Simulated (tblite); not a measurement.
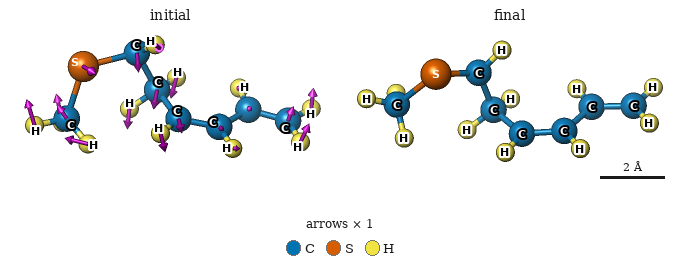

The structure of C$_{7}$H$_{11}$S (multiplicity 2) before (left) and after (right) a relaxation, at one scale. The purple arrows give the displacements, at their true length.

A ball-and-stick model, seen at a tilt.

All numbers below come from GFN2-xTB geometry optimisation, gas phase (tblite 0.8.0). 

### Summarise the run.

After 149 geometry steps the energy has fallen by 93.3 kJ/mol. The largest move after the best rigid fit is that of an H atom, 0.95 Å. Largest moves by element: H 0.95 Å, S 0.73 Å, C 0.65 Å. Among the contacts that change: C–S 1.804 → 1.711 Å, C–H 1.129 → 1.085 Å, C–S 1.786 → 1.826 Å, C–C 1.309 → 1.340 Å. Among the angles between lasting bonds that change: C–C–S 109.3° → 124.0°, C–S–C 115.3° → 103.0°, C–C–H 124.6° → 117.5°. Among other motions, groups turn about C–S by about 55°, C–S by about 25°.

Run time: the GFN2-xTB geometry optimisation behind this (19 atoms in its input) took 1.7 s (wall time) on one thread of Arm Neoverse N1, with a peak memory of 0.18 GiB. The host was shared with other jobs, which can slow a run.
